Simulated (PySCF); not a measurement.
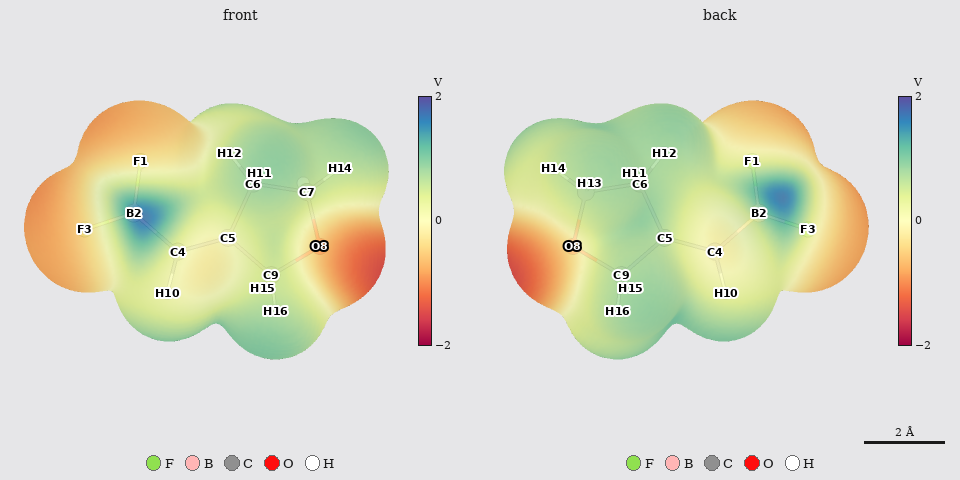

C5H7BF2O (SMILES FB(F)/C=C1\CCOC1). The molecular electrostatic potential painted on the density surface at 0.002 e/bohr³, seen from the front and from behind; red is negative and blue positive.

Geometry: GFN2-xTB.

These are results of PBE0/pcSseg-1, SCF density, gas phase, non-relativistic (PySCF 2.14.0), not measurements.

```xyz
16

F     2.4735    1.6402    0.0374
B     2.6282    0.3393   -0.1609
F     3.8916   -0.0283   -0.2906
C     1.4676   -0.6658   -0.2358
C     0.1687   -0.3596   -0.1291
C    -0.4452    0.9930    0.0663
C    -1.9050    0.6476    0.3867
O    -2.1569   -0.5851   -0.2577
C    -0.9701   -1.3415   -0.1829
H     1.7211   -1.7068   -0.3905
H    -0.3708    1.5611   -0.8633
H     0.0423    1.5673    0.8504
H    -2.0404    0.5395    1.4734
H    -2.6249    1.3720    0.0065
H    -0.9597   -1.9607    0.7297
H    -0.9277   -2.0032   -1.0508
```

Which sites attract a positive test charge, and which a negative one?

A positive charge is drawn to the negative regions and a negative charge to the positive ones. The most negative region (about −1.4 V) lies over O8, the most positive (about +1.6 V) over B2. O8 is a likely acceptor of a hydrogen bond.

What dipole moment does the calculation give?

Its dipole moment is 1.42 D.

Run time: the PBE0/pcSseg-1 NMR shielding run behind this (16 atoms in its input) took 64 s of wall time on one thread of Arm Neoverse N1, with a peak memory of 0.83 GiB. The host was shared, so the time is rough.
